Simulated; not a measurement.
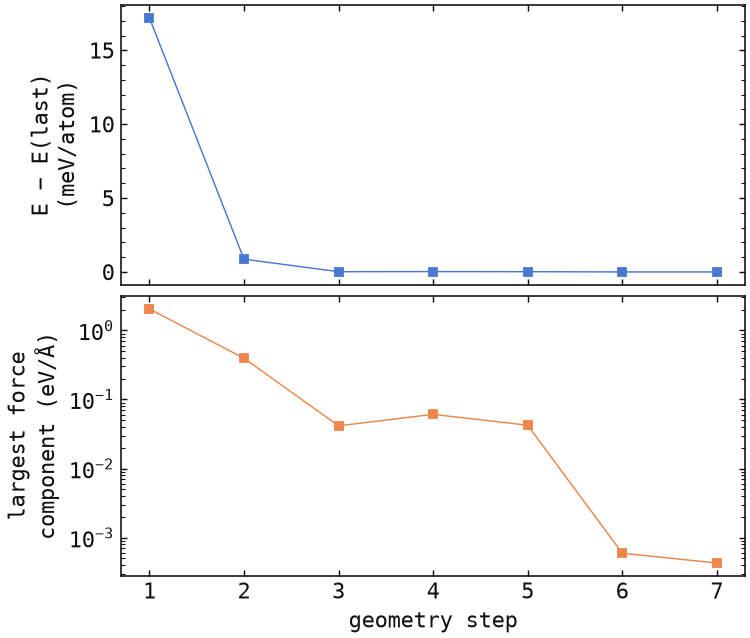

Simulated data, not a measurement (program: the program).

History of a geometry optimisation. Only the atoms move.

```
crystal:
  lattice:
    - [15.0, 0.0, 0.0]
    - [0.0, 15.5, 0.0]
    - [0.0, 0.0, 16.0]
  atoms:
    - { symbol: O, position: [0.5011452656, 0.4800741017, 0.484552565] }
    - { symbol: H, position: [0.5482155136, 0.5110123779, 0.5060858564] }
    - { symbol: H, position: [0.4506392208, 0.5089135204, 0.5093615786] }
  symmetry: { detect: false }
basis:
  ecutwfc: 500
kpoints:
  mp_grid: { grid: [1, 1, 1] }
hamiltonian:
  xc: r2scan
scf:
  occupations: { method: gaussian, width: 0.005 }
output:
  forces: true
  eigenvalues: true
relax:
  adjacent_minimum: "off"
  f_tol: 0.01
  max_steps: 80
```

How did the optimisation end?

The optimisation met its thresholds at geometry 7, counting the start as the first. The energy fell by about 17 meV/atom from the first step to the last. Step 4 went uphill and was rejected by the line search. The largest force component goes from about 2 eV/Å at the start to 4 × 10⁻⁴ eV/Å at the end.

By which step was nine tenths of the energy gained?

By step 2 of 7.

Cost: the r2SCAN relaxation behind this (3 atoms in its input) took 2.7 min on 4 threads (processor not recorded). The program was a development build.
